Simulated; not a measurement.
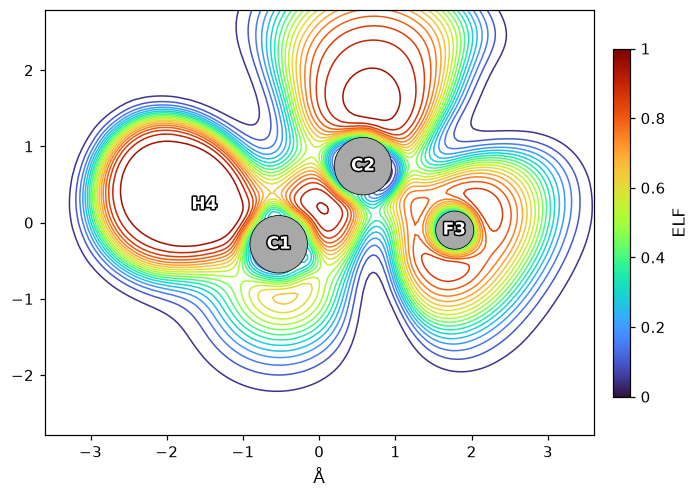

*C$_{2}$H$_{3}$F (charge −1, doublet). ELF on the plane of atoms C1, C2 and F3. Grey discs cover the atomic cores.*

Geometry: PBE0-D3(BJ)/def2-SVPD; the highest occupied orbital lies above zero, a sign that basis and functional describe the outermost electron poorly.

Computed with an electronic-structure code, isolated molecule in a Gaussian basis; Kohn-Sham density functional theory, functional PBE0.

```xyz
6

C     0.3648    0.6310    0.7113
C     1.1293   -0.5217    0.1125
F     0.3193   -0.8553   -1.0641
H     0.8852    0.9774    1.6212
H    -0.6824    0.3676    1.0053
H     0.2716    1.5097    0.0247
```

Q: What do the fields say about this system?

A: The section cuts through C, F and H sites.
C–F (1.47 Å): the ELF peaks at about 0.80 between the atoms (a polar covalent bond).
C–C (1.51 Å): the ELF peaks at about 0.95 between the atoms; a covalent bond.
C–H (1.10 Å): the ELF climbs to about 1 towards the hydrogen, as it does in any bond to H: a covalent bond by its length.
The ELF also peaks beside F3 and C2, away from the bonds: non-bonding electrons, paired or unpaired.

Run time: the run behind this (6 atoms in its input) took 6 s (wall time) on 2 threads of AMD EPYC (Zen 3). Launch command: `dft run input.yaml --threads 2 --pin off --max-ram 4350MiB --events-out events.jsonl --progress --plain --runs-dir runs`. The host was shared, and the program was a development build.
